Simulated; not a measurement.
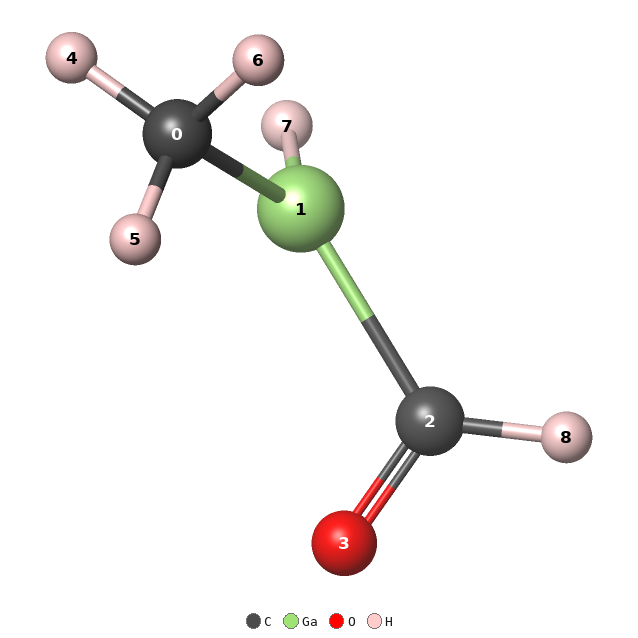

The structure as it stands in the input. Atoms are numbered from 0, in the order of the input.

Input file:

```yaml
crystal:
  periodic: [false, false, false]
  atoms:
    - {symbol: C, position_ang: [-0.428428, 0.818058, -1.235610]}
    - {symbol: Ga, position_ang: [0.010183, -0.764370, -0.159600]}
    - {symbol: C, position_ang: [0.681862, -0.472777, 1.723793]}
    - {symbol: O, position_ang: [-0.198796, -0.189301, 2.505744]}
    - {symbol: H, position_ang: [-1.178900, 0.601053, -1.996292]}
    - {symbol: H, position_ang: [-0.786010, 1.626421, -0.594871]}
    - {symbol: H, position_ang: [0.473415, 1.175841, -1.741946]}
    - {symbol: H, position_ang: [-0.301888, -2.238363, -0.608021]}
    - {symbol: H, position_ang: [1.728553, -0.556562, 2.106814]}
basis:
  gaussian: {orbitals: "6-31G*"}
hamiltonian: {xc: {name: r2SCAN}}
md: {timestep: 2 fs, n_steps: 20, ensemble: nvt_langevin, temperature: 1000, initial_velocities: maxwell_boltzmann, friction: 0.01, seed: 631}
```

Command:

```sh
dft run in.yaml --threads 2 --pin off --events-out ev --progress --plain --max-ram 4352MiB
```

Output (its end):

```
mean field -56568.26309053 eV, -2078.8453252312 hartree, gradient 2.2e-5 eV, S^2 0.000000; 1 other end points of the search recorded, 0 dependent functions left out
the calculation of the forces begins
reference -56568.26310417 eV, -2078.8453257324 hartree; 28, 28 occupied and 62, 62 virtual orbitals, 1081 factors
md step    20: t =    40.00 fs  T =   820.1 K  F+E_penalty+E_count = -56568.26309053 eV  E_kin = 0.954034 eV  (30 SCF iters)
Total energy: -56568.26310417 eV, -2078.8453257324 hartree
Atom 0 at    -0.161834     0.789469    -1.553522 Å, force     2.425246    -1.098110     0.517057 eV/Å
Atom 1 at     0.002440    -0.745691    -0.258645 Å, force     0.164717     0.649713     0.771605 eV/Å
Atom 2 at     0.466367    -0.316628     1.829523 Å, force    -0.382592     0.328992    -1.296997 eV/Å
Atom 3 at    -0.506872    -0.075336     2.542403 Å, force     1.768054    -0.324018    -0.409609 eV/Å
Atom 4 at    -1.023024     0.606624    -2.112018 Å, force    -0.979600    -1.300677    -2.312879 eV/Å
Atom 5 at    -0.574584     1.647790    -1.127848 Å, force     0.417046     2.147684     1.616596 eV/Å
Atom 6 at     0.837748     0.976610    -2.099805 Å, force    -1.864366    -0.178677     0.503508 eV/Å
Atom 7 at    -0.418242    -2.179730    -0.751590 Å, force     0.013595    -0.085415     0.072837 eV/Å
Atom 8 at     1.606144    -0.149301     2.096250 Å, force    -1.562099    -0.139493     0.537881 eV/Å
Dipole moment:     0.295012     0.040199    -0.376499 e Å
```

The run converged.

The calculation behind this (9 atoms in its input) took 61 s of wall time on 2 threads of Intel Xeon Platinum 8375C. The host was shared, so the time is rough. The program was a development build.
